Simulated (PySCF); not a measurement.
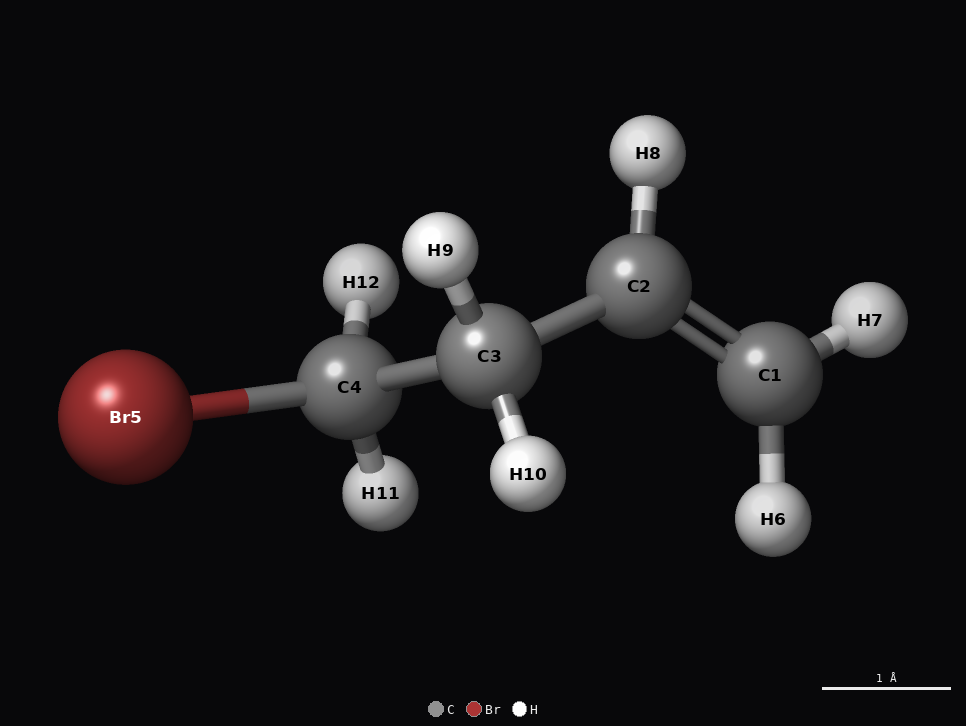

Geometry: a frame of a GFN2-xTB molecular-dynamics simulation, not a minimum.

What is the geometry at C2?

Answer. C2 has 3 neighbours (C1 at 1.32, C3 at 1.49, H8 at 1.07 Å); the arrangement is trigonal planar.

How are the neighbours of atom 3 arranged?

Answer. C3 has 4 neighbours (C2 at 1.49, C4 at 1.56, H9 at 1.09, H10 at 1.08 Å); the arrangement is tetrahedral.

How are the neighbours of atom 1 arranged?

Answer. C1 has 3 neighbours (C2 at 1.32, H6 at 1.13, H7 at 1.00 Å); the arrangement is trigonal planar.

What is the geometry at C4?

Answer. C4 has 4 neighbours (C3 at 1.56, Br5 at 1.91, H11 at 1.09, H12 at 1.11 Å); the arrangement is tetrahedral.

What is the dihedral angle C1–C2–C3–C4?

Answer. 95° in size, that is about perpendicular.

The PBE0/pcSseg-1 NMR shielding run behind this (12 atoms in its input) took 35 s (wall time) on one thread (processor not recorded).
